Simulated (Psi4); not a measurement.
**Run report: CH₆ClSi₂, single-point calculation**

System: CH₆ClSi₂, multiplicity 2.
Method: MP2/def2-TZVP, UHF (Psi4 1.11).

The geometry comes from this level: PBE0-D4/def2-TZVP.

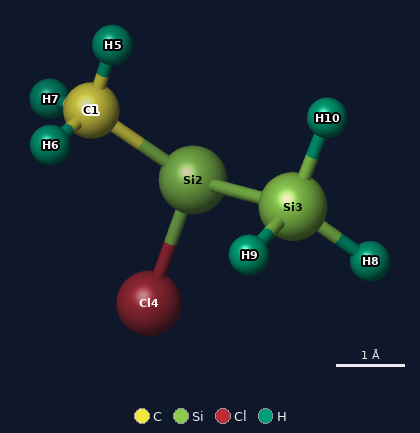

Figure 1. The structure as given in the input (ball-and-stick view, seen at a tilt; atoms are numbered from 1 in the order of the input). Bond lengths as drawn: Cl–Si 2.07 Å, C–H 1.09 Å, C–Si 1.87 Å, H–Si 1.49 Å and Si–Si 2.34 Å.

## The input (input.dat)
```
memory 1.6 GB

molecule {
  0 2
  C     -0.817600     1.375900    -0.759000
  Si    -0.393400    -0.447400    -0.745400
  Si     1.253500    -1.073900     0.791400
  Cl    -2.123100    -1.512600    -0.330000
  H      0.078700     1.966200    -0.965000
  H     -1.223500     1.680800     0.209700
  H     -1.561600     1.592100    -1.528300
  H      1.490500    -2.535600     0.676400
  H      0.871400    -0.750900     2.195100
  H      2.508200    -0.345800     0.457800
  units angstrom
  symmetry c1
}

set basis def2-TZVP
set reference uhf
set num_frozen_docc 16

result = energy('mp2')
print_variables()
```

Machine: 1 thread of Intel Xeon @ 2.50GHz (Skylake/Cascade Lake), 176 GiB of memory available, shared host.

Command:
```bash
psi4 -i input.dat -o output.dat -n 1
```

## What the program printed
```
Psi4 1.11 release

    SCF Algorithm Type (re)set to DF.

   => Loading Basis Set <=

    Name: DEF2-TZVP
    Role: ORBITAL
    Keyword: BASIS

         ---------------------------------------------------------
                                   SCF
                              UHF Reference
                        1 Threads,   1525 MiB Core
         ---------------------------------------------------------

  ==> Geometry <==

    Molecular point group: c1
    Full point group: C1

    Geometry (in Angstrom), charge = 0, multiplicity = 2:

       Center              X                  Y                   Z               Mass
    ------------   -----------------  -----------------  -----------------  -----------------
         C           -0.287085471957     2.085501319485    -0.591000019000    12.000000000000
         SI           0.137114528043     0.262201319485    -0.577400019000    27.976926534650
         SI           1.784014528043    -0.364298680515     0.959399981000    27.976926534650
         CL          -1.592585471957    -0.802998680515    -0.162000019000    34.968852682000
         H            0.609214528043     2.675801319485    -0.797000019000     1.007825032230
         H           -0.692985471957     2.390401319485     0.377699981000     1.007825032230
         H           -1.031085471957     2.301701319485    -1.360300019000     1.007825032230
         H            2.021014528043    -1.825998680515     0.844399981000     1.007825032230
         H            1.401914528043    -0.041298680515     2.363099981000     1.007825032230
         H            3.038714528043     0.363801319485     0.625799981000     1.007825032230

  Running in c1 symmetry.

  Rotational constants: A =      0.13228  B =      0.07213  C =      0.05024 [cm^-1]
  Rotational constants: A =   3965.50776  B =   2162.51517  C =   1506.12715 [MHz]
  Nuclear repulsion =  257.389575034731365

  Charge       = 0
  Multiplicity = 2
  Electrons    = 57
  Nalpha       = 29
  Nbeta        = 28

  ==> Algorithm <==

  SCF Algorithm Type is DF.
  DIIS enabled.
  MOM disabled.
  Fractional occupation disabled.
  Guess Type is SAD.
  Energy threshold   = 1.00e-08
  Density threshold  = 1.00e-08
  Integral threshold = 1.00e-12

  ==> Primary Basis <==

  Basis Set: DEF2-TZVP
    Blend: DEF2-TZVP
    Number of shells: 74
    Number of basis functions: 178
    Number of Cartesian functions: 198
    Spherical Harmonics?: true
    Max angular momentum: 3

   => Loading Basis Set <=

    Name: (DEF2-TZVP AUX)
    Role: JKFIT
    Keyword: DF_BASIS_SCF

  ==> Integral Setup <==

  DFHelper Memory: AOs need 0.136 GiB; user supplied 1.118 GiB.
  SCF_SUBTYPE=INCORE selected. In-core MEM_DF algorithm will be used.
  Using in-core AOs.

  ==> MemDFJK: Density-Fitted J/K Matrices <==

    J tasked:                   Yes
    K tasked:                   Yes
    wK tasked:                   No
    Memory [MiB]:              1144
    Algorithm:                 Core
    Schwarz Cutoff:           1E-12
    Mask sparsity (%):       5.0309
    Fitting Condition:        1E-10

   => Auxiliary Basis Set <=

  Basis Set: (DEF2-TZVP AUX)
    Blend: DEF2-UNIVERSAL-JKFIT
    Number of shells: 175
    Number of basis functions: 567
    Number of Cartesian functions: 674
    Spherical Harmonics?: true
    Max angular momentum: 4

  Minimum eigenvalue in the overlap matrix is 1.0063296445E-03.
  Reciprocal condition number of the overlap matrix is 1.4353475528E-04.
    Using symmetric orthogonalization.

  ==> Pre-Iterations <==

  SCF Guess: Superposition of Atomic Densities via on-the-fly atomic UHF (no occupation information).

   -------------------------
    Irrep   Nso     Nmo
   -------------------------
     A        178     178
   -------------------------
    Total     178     178
   -------------------------

  ==> Iterations <==

                           Total Energy        Delta E     RMS |[F,P]|

   @DF-UHF iter SAD: -1078.06646732201511   -1.07807e+03   0.00000e+00
   @DF-UHF iter   1: -1078.67720045349392   -6.10733e-01   2.45322e-03 ADIIS/DIIS
   @DF-UHF iter   2: -1078.77711075886305   -9.99103e-02   9.77535e-04 ADIIS/DIIS
   @DF-UHF iter   3: -1078.79488100982257   -1.77703e-02   2.47532e-04 ADIIS/DIIS
   @DF-UHF iter   4: -1078.79796823725883   -3.08723e-03   7.75092e-05 DIIS
   @DF-UHF iter   5: -1078.79824987683469   -2.81640e-04   2.37804e-05 DIIS
   @DF-UHF iter   6: -1078.79829185991025   -4.19831e-05   9.22705e-06 DIIS
   @DF-UHF iter   7: -1078.79829888248287   -7.02257e-06   4.16913e-06 DIIS
   @DF-UHF iter   8: -1078.79830044116625   -1.55868e-06   1.75178e-06 DIIS
   @DF-UHF iter   9: -1078.79830072720188   -2.86036e-07   7.32905e-07 DIIS
   @DF-UHF iter  10: -1078.79830078036684   -5.31650e-08   2.68971e-07 DIIS
   @DF-UHF iter  11: -1078.79830078737018   -7.00334e-09   1.13432e-07 DIIS
   @DF-UHF iter  12: -1078.79830078859891   -1.22873e-09   5.16866e-08 DIIS
   @DF-UHF iter  13: -1078.79830078890473   -3.05818e-10   2.02842e-08 DIIS
   @DF-UHF iter  14: -1078.79830078895134   -4.66116e-11   7.43678e-09 DIIS
  Energy and wave function converged.

  ==> Post-Iterations <==

   @Spin Contamination Metric:   8.932652462E-03
   @S^2 Expected:                7.500000000E-01
   @S^2 Observed:                7.589326525E-01
   @S   Expected:                5.000000000E-01
   @S   Observed:                5.000000000E-01

    Orbital Energies [Eh]
    ---------------------

    Alpha Occupied:

       1A   -104.820535     2A    -68.810980     3A    -68.776000
       4A    -11.224648     5A    -10.550171     6A     -8.017548
       7A     -8.016053     8A     -8.015612     9A     -6.159184
      10A     -6.127402    11A     -4.271311    12A     -4.262454
      13A     -4.261171    14A     -4.234041    15A     -4.233207
      16A     -4.232869    17A     -1.093459    18A     -0.963098
      19A     -0.746653    20A     -0.650048    21A     -0.580369
      22A     -0.577995    23A     -0.512131    24A     -0.498116
      25A     -0.489577    26A     -0.480612    27A     -0.474993
      28A     -0.411222    29A     -0.318042

    Alpha Virtual:

      30A      0.107448    31A      0.112600    32A      0.130754
      33A      0.150443    34A      0.158496    35A      0.178739
      36A      0.202005    37A      0.203897    38A      0.219088
      39A      0.253177    40A      0.262178    41A      0.265826
      42A      0.284206    43A      0.303253    44A      0.309799
      45A      0.324555    46A      0.346625    47A      0.348015
      48A      0.365982    49A      0.383029    50A      0.387951
      51A      0.414161    52A      0.442527    53A      0.461583
      54A      0.480101    55A      0.504161    56A      0.506644
      57A      0.518149    58A      0.550395    59A      0.570722
      60A      0.595963    61A      0.607092    62A      0.612020
      63A      0.628518    64A      0.651891    65A      0.675532
      66A      0.692408    67A      0.717766    68A      0.736875
      69A      0.773413    70A      0.802223    71A      0.805317
      72A      0.830147    73A      0.861971    74A      0.909979
      75A      0.999435    76A      1.035150    77A      1.074883
      78A      1.091300    79A      1.102597    80A      1.114584
      81A      1.165452    82A      1.171841    83A      1.202726
      84A      1.216490    85A      1.242734    86A      1.257736
      87A      1.268367    88A      1.279574    89A      1.284089
      90A      1.308180    91A      1.319587    92A      1.351913
      93A      1.367972    94A      1.399180    95A      1.403521
      96A      1.425315    97A      1.443887    98A      1.476602
      99A      1.508289   100A      1.560090   101A      1.563369
     102A      1.589921   103A      1.629302   104A      1.659738
     105A      1.685841   106A      1.737164   107A      1.776571
     108A      1.809977   109A      1.818603   110A      1.860338
     111A      1.868356   112A      1.879281   113A      1.909262
     114A      2.076243   115A      2.118818   116A      2.131136
     117A      2.138875   118A      2.143065   119A      2.191717
     120A      2.207678   121A      2.216407   122A      2.232713
     123A      2.238152   124A      2.252219   125A      2.264190
     126A      2.296105   127A      2.320253   128A      2.335810
     129A      2.352737   130A      2.417822   131A      2.421958
     132A      2.487659   133A      2.501404   134A      2.574952
     135A      2.585949   136A      2.600189   137A      2.634012
     138A      2.640834   139A      2.653791   140A      2.658556
     141A      2.665602   142A      2.697144   143A      2.711470
     144A      2.764374   145A      2.831663   146A      2.863612
     147A      2.879119   148A      2.950005   149A      2.968975
     150A      3.154247   151A      3.161321   152A      3.167056
     153A      3.241087   154A      3.470472   155A      3.475405
     156A      3.612892   157A      3.630577   158A      3.656879
     159A      3.660192   160A      3.890182   161A      3.897558
     162A      3.904954   163A      4.591304   164A      4.610020
     165A      4.742703   166A      6.667557   167A      6.762414
     168A      6.773122   169A      6.857885   170A      6.947333
     171A      7.049562   172A     11.101497   173A     11.251831
     174A     11.520262   175A     11.548802   176A     12.000710
     177A     23.285491   178A     25.730706

    Beta Occupied:

       1A   -104.819657     2A    -68.804808     3A    -68.775474
       4A    -11.223903     5A    -10.549304     6A     -8.016077
       7A     -8.015142     8A     -8.013763     9A     -6.150602
      10A     -6.126596    11A     -4.258586    12A     -4.257455
      13A     -4.248711    14A     -4.232896    15A     -4.232724
      16A     -4.232038    17A     -1.086639    18A     -0.957520
      19A     -0.733895    20A     -0.620564    21A     -0.576065
      22A     -0.569893    23A     -0.506315    24A     -0.489039
      25A     -0.484238    26A     -0.474886    27A     -0.462205
      28A     -0.398707

    Beta Virtual:

      29A      0.043206    30A      0.115667    31A      0.129606
      32A      0.136679    33A      0.159368    34A      0.168499
      35A      0.184775    36A      0.204697    37A      0.208361
      38A      0.233043    39A      0.265515    40A      0.271584
      41A      0.278771    42A      0.293423    43A      0.307636
      44A      0.316348    45A      0.343385    46A      0.351413
      47A      0.371190    48A      0.375777    49A      0.393372
      50A      0.404242    51A      0.426335    52A      0.445864
      53A      0.466211    54A      0.485228    55A      0.508569
      56A      0.514978    57A      0.533141    58A      0.556863
      59A      0.578880    60A      0.600883    61A      0.612958
      62A      0.617679    63A      0.634351    64A      0.661374
      65A      0.685368    66A      0.699610    67A      0.722719
      68A      0.750368    69A      0.779634    70A      0.806119
      71A      0.815594    72A      0.843063    73A      0.867991
      74A      0.918372    75A      1.010273    76A      1.039648
      77A      1.080241    78A      1.098011    79A      1.111990
      80A      1.118596    81A      1.172055    82A      1.182723
      83A      1.210112    84A      1.225069    85A      1.250880
      86A      1.265198    87A      1.273437    88A      1.284373
      89A      1.290565    90A      1.314635    91A      1.327012
      92A      1.361212    93A      1.377990    94A      1.409212
      95A      1.412039    96A      1.437504    97A      1.455559
      98A      1.484630    99A      1.523994   100A      1.568966
     101A      1.578484   102A      1.594293   103A      1.633707
     104A      1.662838   105A      1.698074   106A      1.738869
     107A      1.780428   108A      1.812951   109A      1.829903
     110A      1.862591   111A      1.871283   112A      1.886454
     113A      1.917018   114A      2.080601   115A      2.120879
     116A      2.132281   117A      2.140279   118A      2.144113
     119A      2.193587   120A      2.209569   121A      2.218431
     122A      2.234253   123A      2.240440   124A      2.253948
     125A      2.265188   126A      2.297304   127A      2.322599
     128A      2.337435   129A      2.354708   130A      2.420117
     131A      2.424333   132A      2.490960   133A      2.503767
     134A      2.579506   135A      2.587394   136A      2.600990
     137A      2.635359   138A      2.642663   139A      2.655223
     140A      2.659793   141A      2.666960   142A      2.698606
     143A      2.715093   144A      2.766399   145A      2.835736
     146A      2.864653   147A      2.880512   148A      2.950964
     149A      2.970895   150A      3.155754   151A      3.161820
     152A      3.168037   153A      3.242583   154A      3.471771
     155A      3.476457   156A      3.614691   157A      3.632343
     158A      3.657372   159A      3.661290   160A      3.891411
     161A      3.898678   162A      3.905693   163A      4.592604
     164A      4.610507   165A      4.743362   166A      6.686126
     167A      6.763349   168A      6.773631   169A      6.860761
     170A      6.950663   171A      7.052974   172A     11.105782
     173A     11.256635   174A     11.522888   175A     11.549255
     176A     12.003278   177A     23.286110   178A     25.731912

    Final Occupation by Irrep:
              A
    DOCC [    28 ]
    SOCC [     1 ]
    NA   [    29 ]
    NB   [    28 ]

  @DF-UHF Final Energy: -1078.79830078895134

   => Energetics <=

    Nuclear Repulsion Energy =            257.3895750347313651
    One-Electron Energy =               -2005.2485463474720291
    Two-Electron Energy =                 669.0606705237894403
    Total Energy =                      -1078.7983007889513374

  UHF NO Occupations:
  HONO-2 :   27  A 1.9995883
  HONO-1 :   28  A 1.9964163
  HONO-0 :   29  A 1.0000000
  LUNO+0 :   30  A 0.0035837
  LUNO+1 :   31  A 0.0004117
  LUNO+2 :   32  A 0.0001837
  LUNO+3 :   33  A 0.0001060

Computation Completed

Properties will be evaluated at   0.000000,   0.000000,   0.000000 [a0]

Properties computed using the SCF density matrix

 Multipole Moments:

 ------------------------------------------------------------------------------------
     Multipole            Electronic (a.u.)      Nuclear  (a.u.)        Total (a.u.)
 ------------------------------------------------------------------------------------

 L = 1.  Multiply by 2.5417464519 to convert [e a0] to [Debye]
 Dipole X            :         -6.1006329            6.5122383            0.4116054
 Dipole Y            :         -5.6164408            6.2305692            0.6141284
 Dipole Z            :         -2.1638750            2.0819092           -0.0819657
 Magnitude           :                                                    0.7438354

 ------------------------------------------------------------------------------------

	total time  =          5 seconds =       0.08 minutes

  //>>>>>>>>>>>>>>>>>>>>>>>>>>>>>>>>>>>//
  //               DFMP2               //
  //<<<<<<<<<<<<<<<<<<<<<<<<<<<<<<<<<<<//

   => Loading Basis Set <=

    Name: (DEF2-TZVP AUX)
    Role: RIFIT
    Keyword: DF_BASIS_MP2

	 --------------------------------------------------------
	                          DF-MP2
	      2nd-Order Density-Fitted Moller-Plesset Theory
	              UMP2 Wavefunction,   1 Threads

	 --------------------------------------------------------

	 --------------------------------------------------------
	                 NBF =   178, NAUX =   505
	 --------------------------------------------------------
	   CLASS    FOCC     OCC    AOCC    AVIR     VIR    FVIR
	   ALPHA      16      29      13     149     149       0
	    BETA      16      28      12     150     150       0
	 --------------------------------------------------------

	-----------------------------------------------------------
	 ==================> DF-MP2 Energies <====================
	-----------------------------------------------------------
	 Reference Energy          =   -1078.7983007889513374 [Eh]
	 Singles Energy            =      -0.0000000000000000 [Eh]
	 Same-Spin Energy          =      -0.1239661265417598 [Eh]
	 Opposite-Spin Energy      =      -0.4461293367796935 [Eh]
	 Correlation Energy        =      -0.5700954633214533 [Eh]
	 Total Energy              =   -1079.3683962522727597 [Eh]
	-----------------------------------------------------------
	 ================> DF-SCS-MP2 Energies <==================
	-----------------------------------------------------------
	 SCS Same-Spin Scale       =       0.3333333333333333 [-]
	 SCS Opposite-Spin Scale   =       1.2000000000000000 [-]
	 SCS Same-Spin Energy      =      -0.0413220421805866 [Eh]
	 SCS Opposite-Spin Energy  =      -0.5353552041356322 [Eh]
	 SCS Correlation Energy    =      -0.5766772463162188 [Eh]
	 SCS Total Energy          =   -1079.3749780352675316 [Eh]
	-----------------------------------------------------------

	total time  =          2 seconds =       0.03 minutes

  Variable Map:
  ----------------------------------------------------------------------------
  "CURRENT CORRELATION ENERGY"           =>      -0.570095463321
  "CURRENT ENERGY"                       =>   -1079.368396252273
  "CURRENT REFERENCE ENERGY"             =>   -1078.798300788951
  "CUSTOM SCS-MP2 CORRELATION ENERGY"    =>      -0.576677246316
  "CUSTOM SCS-MP2 TOTAL ENERGY"          =>   -1079.374978035268
  "DD SOLVATION ENERGY"                  =>       0.000000000000
  "HF KINETIC ENERGY"                    =>    1078.844767767966
  "HF POTENTIAL ENERGY"                  =>   -2157.643068556918
  "HF TOTAL ENERGY"                      =>   -1078.798300788951
  "HF VIRIAL RATIO"                      =>       1.999956928948
  "MP2 CORRELATION ENERGY"               =>      -0.570095463321
  "MP2 DOUBLES ENERGY"                   =>      -0.570095463321
  "MP2 OPPOSITE-SPIN CORRELATION ENERGY" =>      -0.446129336780
  "MP2 SAME-SPIN CORRELATION ENERGY"     =>      -0.123966126542
  "MP2 SINGLES ENERGY"                   =>      -0.000000000000
  "MP2 TOTAL ENERGY"                     =>   -1079.368396252273
  "NUCLEAR REPULSION ENERGY"             =>     257.389575034731
  "ONE-ELECTRON ENERGY"                  =>   -2005.248546347472
  "PCM POLARIZATION ENERGY"              =>       0.000000000000
  "PE ENERGY"                            =>       0.000000000000
  "SCF ITERATION ENERGY"                 =>   -1078.798300788951
  "SCF ITERATIONS"                       =>      14.000000000000
  "SCF TOTAL ENERGY"                     =>   -1078.798300788951
  "SCS-MP2 CORRELATION ENERGY"           =>      -0.576677246316
  "SCS-MP2 TOTAL ENERGY"                 =>   -1079.374978035268
  "TWO-ELECTRON ENERGY"                  =>     669.060670523789

  Array Variable Map:
  ----------------------------------------------------------------------------
  "CURRENT DIPOLE"                       =>       0.411605417542 ... -0.081965730164 1 by 3
  "SCF DIPOLE"                           =>       0.411605417542 ... -0.081965730164 1 by 3
  "SCF TOTAL ENERGIES"                   =>   -1078.066467322015 ... -1078.798300788951 1 by 15

    Psi4 run time: 0:00:06.99
```

## Results in brief

```csv
quantity,value
outcome,converged
total energy,−1079.368396 hartree
SCF energy,−1078.798301 hartree
MP2 energy,−1079.368396 hartree
correlation energy,−0.570095 hartree
basis functions,178
⟨S²⟩,0.759
wall time,8.4 s
peak memory,0.36 GiB
```
